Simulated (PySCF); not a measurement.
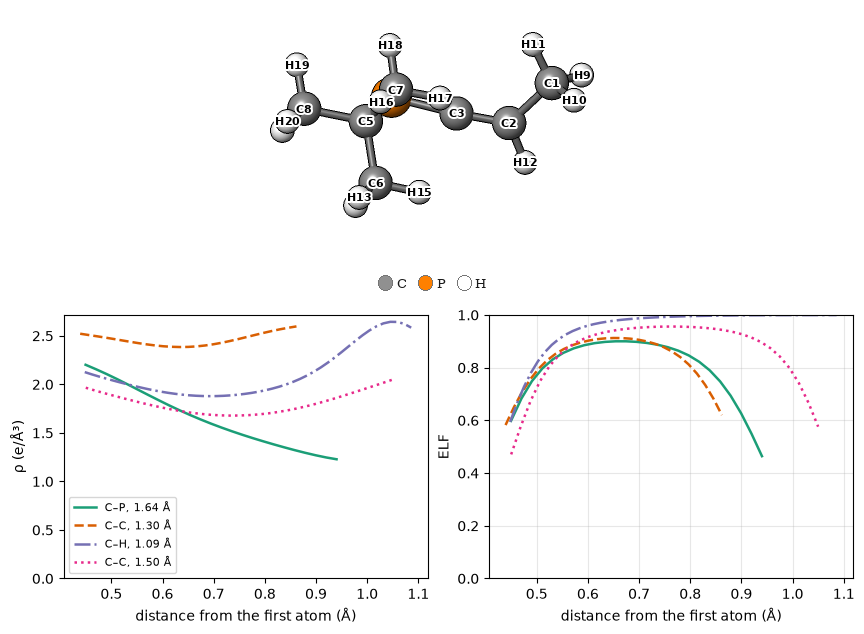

*C$_{7}$H$_{13}$P (SMILES CC=C=PC(C)(C)C). Electron density and electron localisation function along straight lines between neighbouring atoms. The curves leave out the atomic cores. The structure is drawn too.*

Geometry: GFN2-xTB.

Level of theory: PBE0/pcSseg-1, SCF density, gas phase, non-relativistic (PySCF).

```tsv
atom	x (Å)	y (Å)	z (Å)
C	3.3488	0.3725	0.9409
C	2.5773	0.0458	-0.3033
C	1.4102	0.5405	-0.5951
P	0.0168	1.2986	-0.9913
C	-1.2494	0.1002	-0.1925
C	-1.1160	-1.2802	-0.8297
C	-1.0031	0.0215	1.3116
C	-2.6395	0.6731	-0.4669
H	4.3319	0.7609	0.6768
H	3.4934	-0.5272	1.5394
H	2.8222	1.1136	1.5369
H	3.0489	-0.6728	-0.9670
H	-1.8711	-1.9550	-0.4274
H	-1.2495	-1.2217	-1.9094
H	-0.1327	-1.7013	-0.6289
H	-1.7435	-0.6267	1.7796
H	-0.0125	-0.3791	1.5177
H	-1.0767	1.0087	1.7663
H	-2.7395	1.6661	-0.0307
H	-3.4051	0.0301	-0.0345
H	-2.8198	0.7494	-1.5382
```

What can be read from the curves?

C–P (1.64 Å): ρ at the midpoint is about 1.4 e/Å³; the ELF peaks at about 0.90 between the atoms: a covalent bond.
C–C (1.30 Å): ρ is about 2.4 e/Å³ halfway; the ELF peaks at about 0.90 between the atoms (a short, multiple covalent bond).
C–H (1.09 Å): ρ at the midpoint is about 2 e/Å³; the ELF climbs to about 1 towards the hydrogen, as it does in any bond to H (an ordinary covalent bond to hydrogen).
C–C (1.50 Å): ρ at the midpoint is about 1.7 e/Å³; the ELF peaks at about 0.95 between the atoms; localised, covalent bonding.

Cost: the PBE0/pcSseg-1 NMR shielding run behind this (21 atoms in its input) took 40 s of wall time on one thread of Arm Neoverse V2, with a peak memory of 1 GiB. The host was shared, so the time is rough.
